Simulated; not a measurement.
# SiC: crystal structure

SiC in the hexagonal space group P6₃/mmc, a = 3.168 Å and c = 4.685 Å. This is the relaxed structure, by PBEsol.

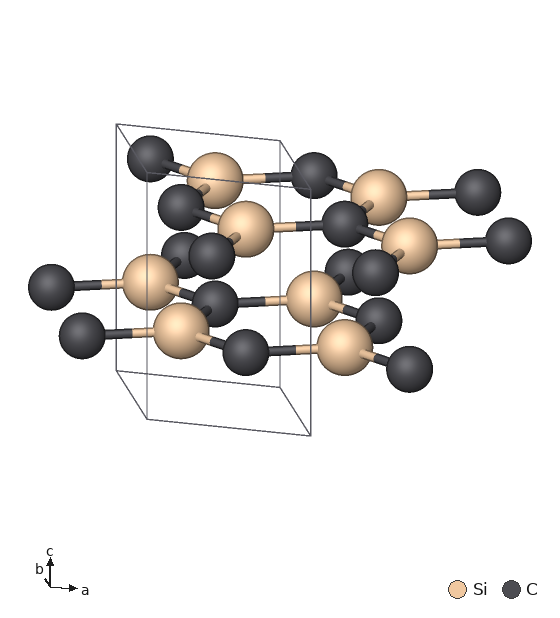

Thin lines mark the conventional cell. Atoms beyond the cell are drawn where they complete the neighbours of those inside.

Around each Si lie three C, in a flat triangle, 1.83 Å away. Each C is bound to three Si. The bonds drawn link the atoms into layers; none run from one layer to the next.

The conventional cell holds 2 formula units in 40.7 Å³, which makes a density of 3.27 g/cm³. The structure was constructed for the calculation and doesn't come from an experiment.

Cost of the run (cell relaxation, PBEsol, SiC, 4 atoms, k-mesh 15×15×8, cutoff 420 eV): 1.6 s of wall time on 4 threads of AMD EPYC 9R45 (Zen 5), shared host.
